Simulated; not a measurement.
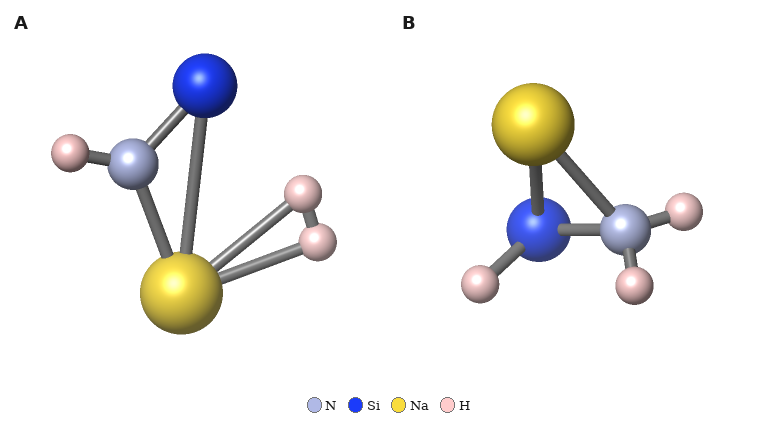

2 stationary structures of one formula. The species is neutral and a spin doublet. Geometries: PBE-D4/def2-SVP. Electronic energies: PBE-D4/def2-SVP, without zero-point energy. No frequency run is at hand to confirm each as a minimum.

Rank them by energy, lowest first.

B is lowest (C1); A lies 0.902 eV above it (Cs).

Cost: of two timed runs behind this (inputs of 6 atoms), the shorter took 26 s of wall time and the longer 80 s, on 2 threads of Arm Neoverse V2. The hosts were shared, so the times are rough. The program was a development build.
